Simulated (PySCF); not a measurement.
**Atomic calculation, with input and output: Ho⁵⁸⁺**

- system: Ho⁵⁸⁺, configuration 1s2 2s2 2p5, multiplicity 2.
- method: unrestricted PBE0, even-tempered 19s13p5d5f4g, spin-free X2C-1e, Gaussian nucleus (PySCF)

**The input**
```python
from pyscf import gto, scf, dft, mp, cc
mol = gto.M(atom="Ho 0 0 0", charge=58, spin=1, symmetry="D2h",
            basis=gto.etbs([(0, 19, 34, 2.2), (1, 13, 44, 2.2), (2, 5, 180, 2.4), (3, 5, 270, 2.4), (4, 4, 400, 2.4)]),
            nucmod="G")
mf = dft.UKS(mol, xc="PBE0").sfx2c1e()
mf.irrep_nelec = {'Ag': (2, 2), 'B1u': (1, 1), 'B2u': (1, 1), 'B3u': (1, 0)}
mf.kernel()
```

The script is an equivalent of what the driver set up; the driver started from orbitals of its own, so the log can be shorter than this script's would be, and it computed the properties (radii, ⟨L²⟩, response) afterwards. It held the occupations shell by shell, which the script's counts by irreducible representation don't always enforce.

Hardware: 1 CPU thread, shared host.

**The program's output (extracts)**
```
damping factor = 0
level_shift factor = 0
DIIS = <class 'pyscf.scf.diis.CDIIS'>
diis_start_cycle = 1
diis_space = 10
diis_damp = 0
SCF conv_tol = 1e-09
SCF conv_tol_grad = None
number electrons alpha = 5  beta = 4
XC functionals = PBE0
    C. Adamo and V. Barone.,  J. Chem. Phys. 110, 6158 (1999)
    M. Ernzerhof and G. E. Scuseria.,  J. Chem. Phys. 110, 5029 (1999)
cycle= 1 E= -8416.19696866311  delta_E= -0.0087  |g|= 0.0203  |ddm|= 0.00537
cycle= 2 E= -8416.19696914023  delta_E= -4.77e-07  |g|= 0.00025  |ddm|= 3.56e-05
cycle= 3 E= -8416.19696914032  delta_E= -9.28e-11  |g|= 7.35e-06  |ddm|= 6.2e-07
converged SCF energy = -8416.19696914032  <S^2> = 0.75001043  2S+1 = 2.0000104
```

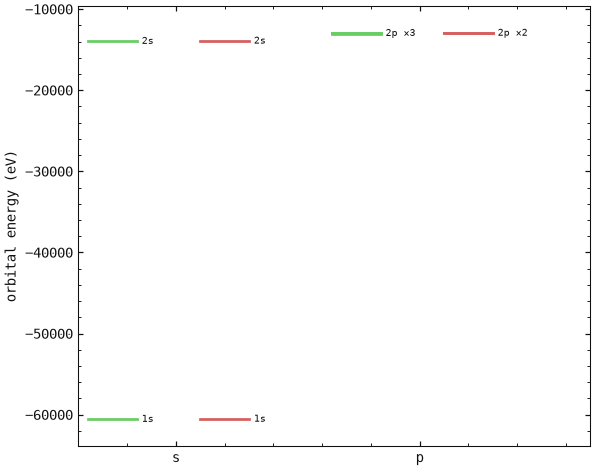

Fig. 1: Orbital energies of the mean field, from the top down to −60.57 keV, by angular momentum, α spin at the left of each column and β at the right; ×n counts the orbitals under one label. The highest filled orbital is 2p β at −12.97 keV, the lowest empty one p β at −12.89 keV.

**Key numbers**

```tsv
quantity	value
outcome	converged
total energy	−8416.1970 hartree
⟨S²⟩	0.750
⟨L²⟩	2.00
SCF iterations	3
CPU time	1.9 s (integrals apart)
```
